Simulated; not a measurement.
## Run report: SbBF2, single-point calculation

- system: SbBF2 (slab, 4 atoms in the cell)
- method: DFT PBE+D3(BJ), scalar-relativistic, plane waves, PAW, no spin polarisation

Figures and captions count atoms from 1; the log counts them from 0 in places.

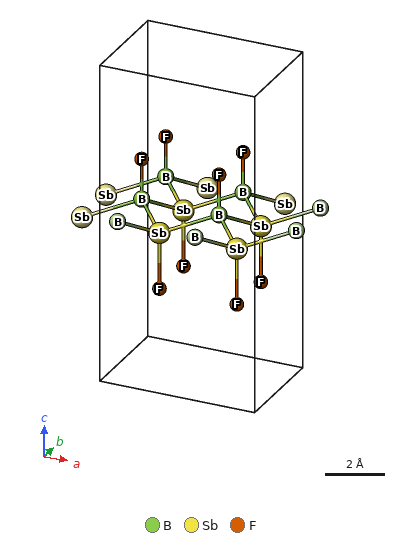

The input geometry (ball-and-stick view of the 2 × 2 repeat of the cell, with the vacuum cut short, seen slightly off an axis; neighbours outside the cell are drawn fainter).

## Summary

- outcome: converged
- electrons treated: 32
- free energy: −8256.7397 eV
- work function, top face: 5.76 eV
- work function, bottom face: 6.86 eV
- Fermi energy: −6.311 eV
- gap on the k-point mesh: 0.19 eV
- work function (upper face): 5.76 eV
- largest force (length of the vector): 0.924 eV/Å
- hardware: 1 thread of an Arm (aarch64) CPU, shared host
- wall time: 6.2 s
- peak memory: 0.44 GiB

## Input file
```yaml
crystal:
  lattice:
    - [3.64159, 0.0, 0.0]
    - [-1.820795, 3.1537094502, 0.0]
    - [0.0, 0.0, 32.0]
  atoms:
    - { symbol: B, position: [0.3333333333, 0.6666666667, 0.5116145833] }
    - { symbol: Sb, position: [0.6666666667, 0.3333333333, 0.4883854167] }
    - { symbol: F, position: [0.3333333333, 0.6666666667, 0.5556770833] }
    - { symbol: F, position: [0.6666666667, 0.3333333333, 0.4271354167] }
  periodic: [true, true, false]
basis:
  ecutwfc: 420
kpoints:
  mp_grid: { grid: [6, 6, 1] }
hamiltonian:
  xc: pbe
  dispersion: d3bj
scf:
  occupations: { method: gaussian, width: 0.1 }
output:
  forces: true
  stress: true
  eigenvalues: true
```

## Log
```
Engine: dft, aarch64-unknown-linux-gnu
Pseudopotentials: kind: paw
Pseudopotential: B, paw, valence charge 3, recommended cutoff 420 eV (normal), B.paw
Pseudopotential: Sb, paw, valence charge 15, recommended cutoff 420 eV (normal), Sb.paw
Pseudopotential: F, paw, valence charge 7, recommended cutoff 420 eV (normal), F.paw
Functional definition: PBE
  parameter kappa = 0.804
  parameter beta = 0.06672455060314922
  exchange = pbe_x(kappa = kappa, mu = beta*pi^2/3)
  correlation = pbe_c(beta = beta)
Crystal: 4 atoms, lattice volume = 367.505 Å³
Basis set: ecut = 420 eV, 7067 PW (Γ), exchange–correlation on 50×50×432 points (8 copies of the dense FFT grid, shifted against one another)
Bands: 20, of which v1, the nominal top of the filled ones, is band 16 counted from 1 (15 counted from 0)
Symmetry: 6 space group operations
Space group: P3m1 (ITA 156), of the structure as read, at distance tolerance 7.2e-5 Å
k-points: 7 of 36 (time reversal used)
Non-local potential: B, projectors of the file, l = 0: 2, l = 1: 2, l = 2: 1
Non-local potential: Sb, projectors of the file, l = 0: 2, l = 1: 2, l = 2: 2, l = 3: 2
Non-local potential: F, projectors of the file, l = 0: 2, l = 1: 2, l = 2: 1
PAW form: soft (Blöchl's): semilocal exchange-correlation on the pseudo side does not see the compensation charge
PAW one-centre angular grid: B, 110 points (default); XC on 64 Gauss nodes
PAW one-centre angular grid: Sb, 590 points (default); XC on 64 Gauss nodes
PAW one-centre angular grid: F, 110 points (default); XC on 64 Gauss nodes
Initial density: superposition of atomic densities (neutral atoms: chi_scale 0, normalization atom), corrected by the library's trained network
Initial wavefunctions: pseudopotential atomic-orbital guess
Functional: x = pbe(κ = 0.804, μ = 0.2195149727645171), c = pbe(β = 0.06672455060314922)
SCF iter   1: F=—  HF=-8256.780207 eV  |F-HF|=—  |Δ(HF+E_count)|=         —  Δρ=4.05e-3  dr2=2.10e-1  ethr=1.77e-3  ⟨swp⟩=12.0  Hψ=1112  notcnv=0
preconditioner: auto → LDOS  [insulator: Δε(μ)=0.302 eV  Ē_g=10.017 eV  σ=0.100 eV  W_gap=0.97  n_scr=18 (ndim 8)  ℏωp=8.2 eV  f_vac=0.800  D(μ)=0.09/eV (n_scr^D=2)  ε∞_Penn≈1.7  β→1.0]
SCF iter   2: F=—  HF=-8256.998384 eV  |F-HF|=—  |Δ(HF+E_count)|=   2.18e-1  Δρ=1.31e-2  dr2=1.57e0  ethr=6.55e-4  ⟨swp⟩=5.6  Hψ=438  notcnv=0  recentre
SCF iter   3: F=—  HF=-8256.742801 eV  |F-HF|=—  |Δ(HF+E_count)|=   2.56e-1  Δρ=1.48e-3  dr2=2.16e-2  ethr=6.55e-4  ⟨swp⟩=4.9  Hψ=433  notcnv=0
SCF iter   4: F=—  HF=-8256.739277 eV  |F-HF|=—  |Δ(HF+E_count)|=   3.52e-3  Δρ=2.72e-4  dr2=2.94e-4  ethr=6.75e-5  ⟨swp⟩=2.3  Hψ=284  notcnv=0
SCF iter   5: F=—  HF=-8256.739558 eV  |F-HF|=—  |Δ(HF+E_count)|=   2.81e-4  Δρ=1.35e-4  dr2=9.67e-5  ethr=9.18e-7  ⟨swp⟩=3.4  Hψ=328  notcnv=0
SCF iter   6: F=—  HF=-8256.739688 eV  |F-HF|=—  |Δ(HF+E_count)|=   1.30e-4  Δρ=4.87e-5  dr2=7.10e-6  ethr=3.02e-7  ⟨swp⟩=2.7  Hψ=263  notcnv=0
SCF iter   7: F=—  HF=-8256.739691 eV  |F-HF|=—  |Δ(HF+E_count)|=   3.35e-6  Δρ=2.03e-5  dr2=1.01e-6  ethr=2.22e-8  ⟨swp⟩=3.0  Hψ=303  notcnv=0
SCF iter   8: F=-8256.739692 eV  HF=-8256.739692 eV  |F-HF|=3.16e-7  |Δ(HF+E_count)|=   1.21e-6  Δρ=4.36e-6  dr2=5.76e-8  ethr=3.13e-10  ⟨swp⟩=11.1  Hψ=1016  notcnv=0
SCF 1 converged in 8 iterations: F = -8256.739692 eV  dr2 = 5.76e-8
  greatest PAW one-centre occupation: 0.996 electrons in one spin orbital (limit 2), on the Sb atom at site 1 (counted from 0), in its partial waves of l = 2
```

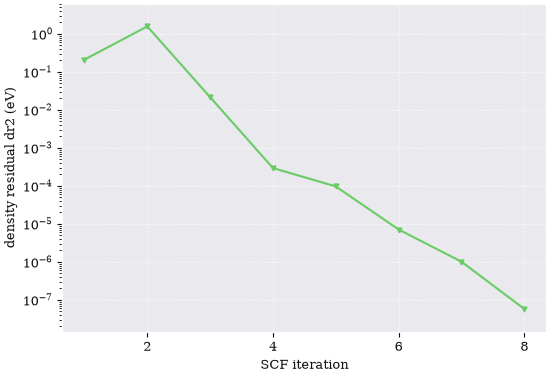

Convergence of the self-consistent field: density residual dr2 against the SCF iteration. The residual comes down, with one marked jump up, by a factor of about 7, at step 2.

```
SCF converged after 8 iterations
Free energy (F): -8256.739692 eV
Harris-Foulkes:  -8256.739692 eV  (|F-HF|=3.16e-7)
Internal energy: -8256.737851 eV  (E = F + TS)
E sigma→0 (E₀):  -8256.738772 eV
Entropy (-TS):   -0.001842 eV (-0.460 meV/atom)
Fermi energy:    -6.311467 eV
--- Per-component energies (eV) ---
  E_band       = -701.443374
  E_kinetic    = 667.470081
  E_local      = -54290.568814  (includes V_loc(G=0)·N_el)
  E_nonlocal   = 523.201676
  E_hartree    = 26684.549867
  E_xc         = -328.631178
  E_vxc        = -336.941318  (∫ρ·V_xc dr)
  E_paw        = -5057.439288  (= ΣΔE_a)
  E_vpaw       = -633.694237  (= ΣTr[D̂ρ^β])
  E_aug_tail   = 0.004095  (compensation charges beyond the density's cutoff)
  E_ewald      = 23545.106062
  E_disp       = -0.430352  (pairwise vdW)
  E_smearing   = -0.001842  (= −TS)
  E_closure    = 0.000000  (closes the sum)
  Σ components = -8256.739692   (vs F -8256.739692, Δ=0.00e0)
--- Forces (eV/Å), atoms counted from 1 ---
  atom   1  B      0.00000000    -0.00000000     0.26309065
  atom   2  Sb     0.00000000     0.00000000    -0.58435980
  atom   3  F      0.00000000     0.00000000    -0.60282907
  atom   4  F      0.00000000     0.00000000     0.92415496
  max |Σ_I F_I| component: 5.67e-5 eV/Å
--- 2D stress c σ (N/m, compression-positive) ---
        4.571558       0.000000       0.000000
        0.000000       4.571558       0.000000
        0.000000       0.000000       0.000000
  P = ½ c Tr σ = 4.5716 N/m
--- Band table (eV; the first three rows and the last of 7) ---
  k-point 0: bands = ["-36.1698", "-35.9633", "-35.9633", "-35.8324", "-35.8324", "-31.5946", "-29.7932", "-18.8492", "-14.4025", "-12.1642", "-12.1642", "-12.0779", "-10.5858", "-10.5858", "-6.4181", "-6.4181", "-6.2323", "-3.4881", "-1.9733", "-1.9733"]
  k-point 1: bands = ["-36.1649", "-35.9674", "-35.9642", "-35.8327", "-35.8229", "-31.5816", "-29.7799", "-18.5285", "-14.3979", "-12.5066", "-12.2333", "-11.9590", "-10.7585", "-10.6254", "-8.2764", "-7.0243", "-5.6985", "-3.1683", "-1.6803", "-0.8235"]
  k-point 2: bands = ["-36.1554", "-35.9755", "-35.9659", "-35.8331", "-35.8036", "-31.5555", "-29.7532", "-17.6231", "-14.5823", "-12.9958", "-12.3769", "-12.2322", "-11.0576", "-10.7055", "-10.1188", "-7.8116", "-4.7682", "-3.8120", "-0.7528", "0.5514"]
  k-point 6: bands = ["-36.1477", "-35.9761", "-35.9728", "-35.8168", "-35.8065", "-31.5360", "-29.7333", "-16.2695", "-15.2181", "-13.1968", "-12.7114", "-12.6160", "-11.2321", "-10.9337", "-10.5726", "-9.7207", "-3.4825", "-0.9526", "-0.6522", "-0.2405"]
```

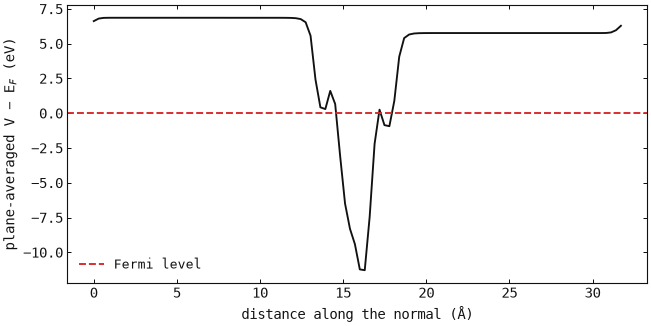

Plane average of the electrostatic potential energy of an electron across the cell, from the Fermi level. The vacuum level lies 5.76 eV above the Fermi level on the upper side and 6.86 eV on the lower.

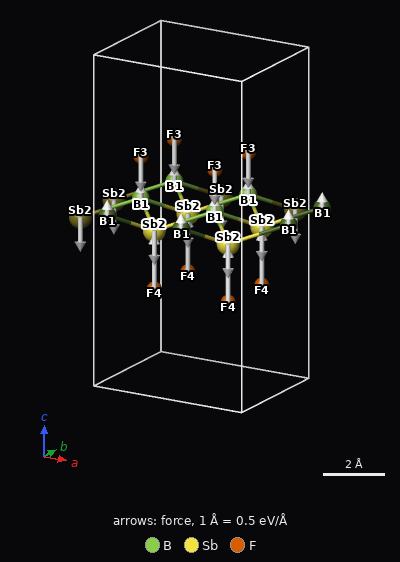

Forces on the atoms as white arrows (ball-and-stick view of the 2 × 2 repeat of the cell, with the vacuum cut short, seen slightly off an axis; neighbours outside the cell are drawn fainter; atoms are numbered from 1 in the order of the input). The largest act on F4 (0.92 eV/Å); F3 (0.60 eV/Å); Sb2 (0.58 eV/Å). The geometry is not a stationary point of this energy.
